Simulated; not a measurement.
# Where the states of glassy 67SiO₂-6Al₂O₃-28SrO (mol %) lie

Glassy 67SiO₂-6Al₂O₃-28SrO (mol %). The cell has 102 atoms. It was melted and quenched with a classical force field, then relaxed with the functional used here. Computed with PBE (a plane-wave cutoff of 420 eV and the Γ point alone). The curves show what each element contributes.

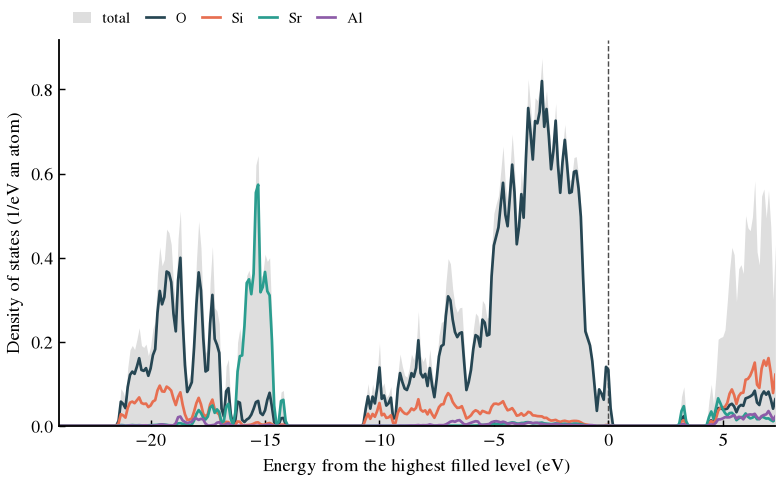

The gap between the highest filled and the lowest empty level is 3.3 eV. Only the Γ point was run; other k-points may narrow this a little. The uppermost 1.5 eV of filled states are almost all O p. Above the gap the curves fall short of the total, since atomic orbitals describe the empty states only in part. The lone peak at 3.3 eV is a single level: the Γ point catches only the bottom of that band, and more k-points would fill the empty stretch above it. PBE as a rule gives too small a gap. This cell is one sample of the disorder; single levels at the edges of the gap, and with them its width, differ from sample to sample.

The run (SCF and DOS, PBE, Sr5Al2Si12O32, 102 atoms, k-mesh 1×1×1, cutoff 420 eV) took 12 s on 4 threads of Intel Xeon Platinum 8559C (Emerald Rapids), shared host.
